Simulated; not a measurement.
**FH4MoN3 (SMILES [NH]=[Mo](=[NH])([NH2])[F]): density, localisation and related maps**

Input

```
crystal:
  periodic: [false, false, false]
  atoms:
    - symbol: N
      position_ang: [-0.521400, 1.638700, -0.001800]
    - symbol: Mo
      position_ang: [-0.020200, 0.071300, -0.515700]
    - symbol: "N"
      position_ang: [1.687400, -0.131800, -0.392600]
    - symbol: "N"
      position_ang: [-0.817400, -1.193800, 0.703500]
    - symbol: F
      position_ang: [-0.556800, -0.206700, -2.286900]
    - symbol: H
      position_ang: [-0.378300, 2.579600, 0.338000]
    - symbol: H
      position_ang: [2.632300, 0.166800, -0.194700]
    - symbol: H
      position_ang: [-0.324600, -2.001600, 1.052100]
    - symbol: H
      position_ang: [-1.612600, -0.968900, 1.281300]
basis:
  gaussian: {orbitals: ANO-RCC-VDZ.json}
magnetization: {spin_polarized: false, initial_magnetization: 0}
hamiltonian: {xc: {name: SVWN5}, dispersion: {method: d3bjatm, functional: pbe}}
output: {orbitals: {seedname: orbitals}}
```

Launched as:

```sh
dft run in.yaml --threads 1 --pin off --max-ram 2610MiB --events-out events.jsonl --progress --plain --runs-dir runs
```

Geometry: PBE0-D4/def2-TZVP.

Method: isolated molecule in a Gaussian basis; Kohn-Sham density functional theory, functional SVWN5.

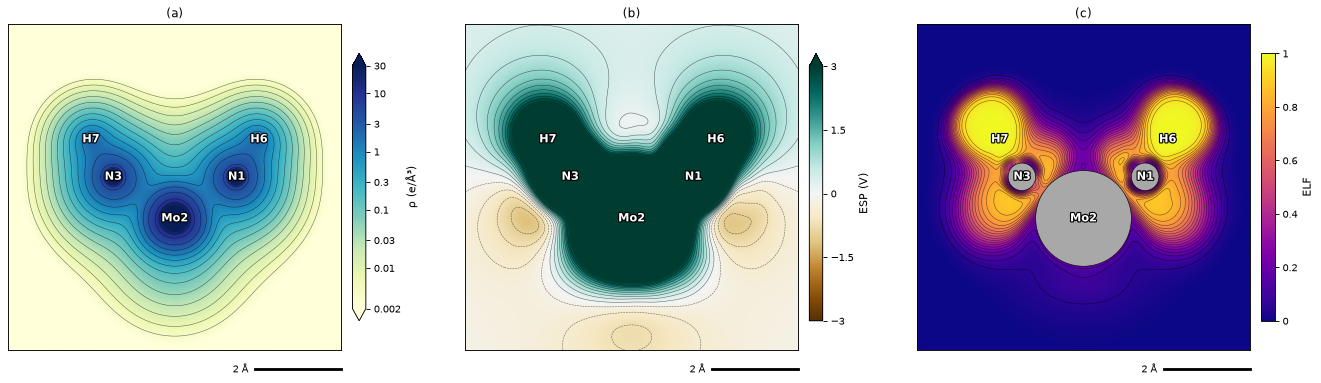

Figure 1. (a) total electron density; (b) electrostatic potential; (c) ELF on the plane of atoms N1, Mo2 and N3. Grey discs cover the atomic cores in the ELF map.

Read the bonding off the picture.

- Atoms in the plane: N, Mo and H.
- Mo–N (1.72 Å): ρ is about 1.6 e/Å³ halfway; the ELF peaks at about 0.75 in the valence shell of N, 0.5 Å from its nucleus, and is about 0.35 at the midpoint.
- N–H (1.01 Å): ρ is about 2.7 e/Å³ halfway; the ELF climbs to about 1 towards the hydrogen, as it does in any bond to H; a covalent bond by its length.
- In this plane, outside the dense part of the molecule, the potential is most negative (−1.2 V) near N1 and N3.

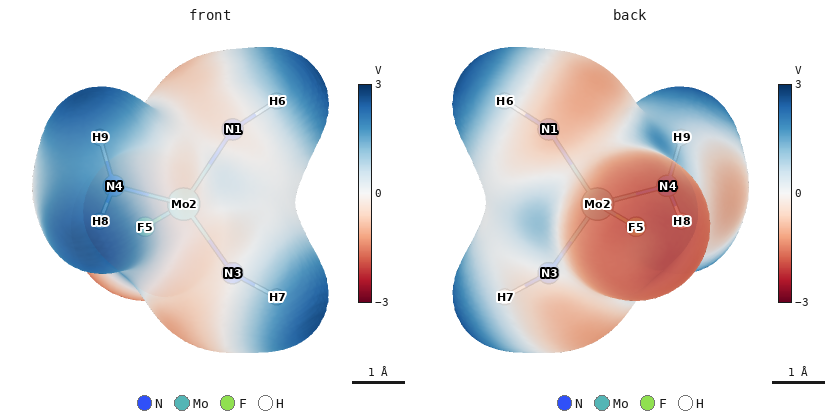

Figure 2. The electrostatic potential painted on the density surface at 0.004 e/bohr³, seen from the front and from behind; the colour scale runs from red (negative) to blue (positive).

Describe the electrostatic potential map.

The most negative region (about −1.9 V, or −44 kcal/mol for a unit charge) lies over F5, the most positive (about +2.6 V, or +60 kcal/mol for a unit charge) over H6, H7, H8 and H9.

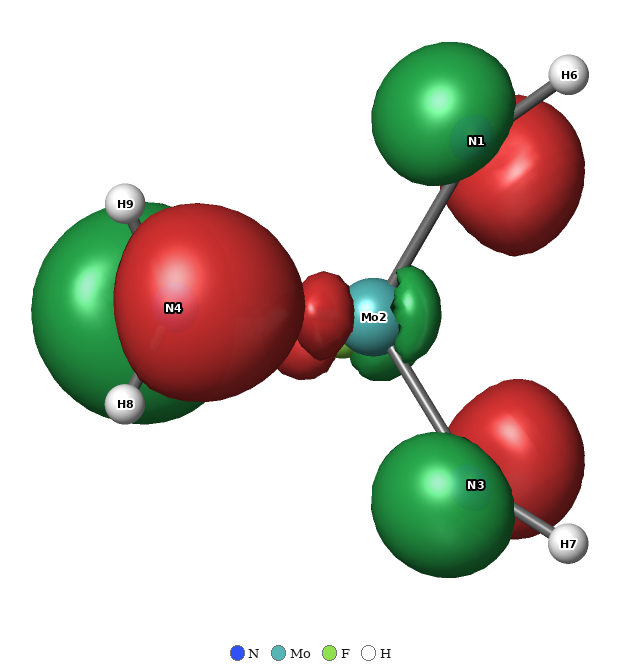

Figure 3. The HOMO at ±0.15 Å⁻³ᐟ² (green and red are the two phases), seen at a tilt.

What is the character of this orbital?

It lies mainly on N4 (about 45 %), N1 (about 15 %), N3 (about 15 %) and Mo2 (about 10 %); largely a combination of lone pairs on N4, N1 and N3. Its energy is −6.59 eV.

Time and hardware: the run behind this (9 atoms in its input) took 12 s of wall time on one thread of Arm Neoverse V2. The host was shared with other jobs. The program was a development build.
